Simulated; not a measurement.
**TiHg2: structure types compared**

2 trial structures of TiHg2 are relaxed, then compared.

Method: DFT PBE, scalar-relativistic, plane waves, PAW.

## 1. The structure to begin with

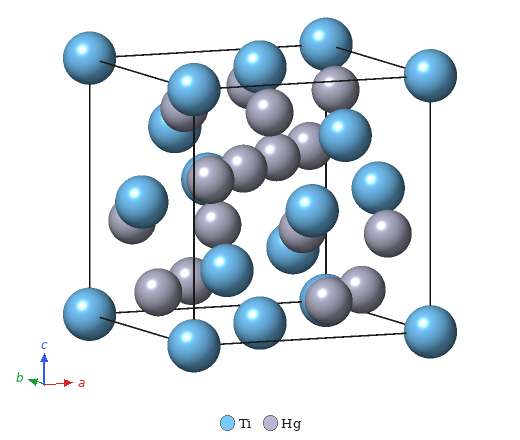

Start, viewed slightly off an axis; titanium blue, mercury light grey. Atoms on the faces are drawn again on the opposite ones. The cell drawn here is the conventional one.

Coordinates:

```cif
data_structure
_symmetry_space_group_name_H-M 'Fd-3m:1'
_symmetry_Int_Tables_number 227
_cell_length_a 8.0512
_cell_length_b 8.0512
_cell_length_c 8.0512
_cell_angle_alpha 90.000
_cell_angle_beta 90.000
_cell_angle_gamma 90.000
_cell_volume 521.90
loop_
_atom_site_label
_atom_site_type_symbol
_atom_site_symmetry_multiplicity
_atom_site_Wyckoff_symbol
_atom_site_fract_x
_atom_site_fract_y
_atom_site_fract_z
_atom_site_occupancy
Ti1 Ti 8 b 0.00000 0.00000 0.50000 1
Hg1 Hg 16 c 0.12500 0.12500 0.12500 1
```

This is candidate A: cubic Laves (C15) type (Fd-3m, No. 227).

## 2. A first look at the start (candidate A)

Input file input.yaml:

```yaml
crystal:
  lattice:
    - [0.0, 4.025611499, 4.025611499]
    - [4.025611499, 0.0, 4.025611499]
    - [4.025611499, 4.025611499, 0.0]
  atoms:
    - { symbol: Ti, position: [0.0, 0.0, 0.0] }
    - { symbol: Ti, position: [0.25, 0.25, 0.25] }
    - { symbol: Hg, position: [0.625, 0.625, 0.625] }
    - { symbol: Hg, position: [0.125, 0.625, 0.625] }
    - { symbol: Hg, position: [0.625, 0.625, 0.125] }
    - { symbol: Hg, position: [0.625, 0.125, 0.625] }
basis:
  ecutwfc: 420
kpoints:
  mp_grid: { grid: [4, 4, 4] }
hamiltonian:
  xc: pbe
scf:
  occupations: { method: gaussian, width: 0.1 }
  lower_state_search: "off"
output:
  forces: true
  stress: true
  eigenvalues: true
```

Run with:

```sh
$ dft run input.yaml --threads 1 --pin off --max-ram 2560MiB --backend cpu --events-out ev --progress --plain --runs-dir out
```

Output, shortened:

```text
Warning: RAYON_NUM_THREADS=1 ignored (pool sized by the plan → 1); use --threads N
[...]
Pseudopotentials: kind: paw
Pseudopotential: Ti, paw, valence charge 12, recommended cutoff 420 eV (normal), Ti.paw
Pseudopotential: Hg, paw, valence charge 20, recommended cutoff 420 eV (normal), Hg.paw
Functional definition: PBE
[...]
Crystal: 6 atoms, lattice volume = 130.474 Å³
Basis set: ecut = 420 eV, 2637 PW (Γ), exchange–correlation on 80×80×80 points (8 copies of the dense FFT grid, shifted against one another)
Bands: 63, of which v1, the nominal top of the filled ones, is band 52 counted from 1 (51 counted from 0)
Symmetry: 48 space group operations
Space group: Fd-3m (ITA 227), of the structure as read, at distance tolerance 5.1e-5 Å
[...]
SCF converged after 6 iterations
Free energy (F): -60250.767179 eV
[...]
E sigma→0 (E₀):  -60250.740190 eV
Entropy (-TS):   -0.053978 eV (-8.996 meV/atom)
Fermi energy:    14.648511 eV
[...]
--- Forces (eV/Å), atoms counted from 1 ---
  atom   1  Ti     0.00000000    -0.00000000     0.00000000
  atom   2  Ti     0.00000000    -0.00000000    -0.00000000
  atom   3  Hg     0.00000000    -0.00000000    -0.00000000
  atom   4  Hg     0.00000000    -0.00000000    -0.00000000
  atom   5  Hg     0.00000000    -0.00000000    -0.00000000
  atom   6  Hg     0.00000000     0.00000000     0.00000000
[...]
--- Stress (GPa, compression-positive) ---
       -2.198756      -0.000000      -0.000000
       -0.000000      -2.198756       0.000000
       -0.000000       0.000000      -2.198756
  P = ⅓ Tr σ = -2.1988 GPa (-21.988 kbar)
--- Band table (eV; the first three rows and the last of 8) ---
[...]
```

Run time: 2.9 s. Hardware: 1 thread of Intel Xeon Platinum 8488C (Sapphire Rapids), shared host; peak memory 0.45 GiB.

From the probe: pressure -2.2 GPa, largest force 0.00 eV/Å, gap on this mesh none (metal). The gap decides the next run's mesh: 8×8×8 points.

[end of part 1 of 4]
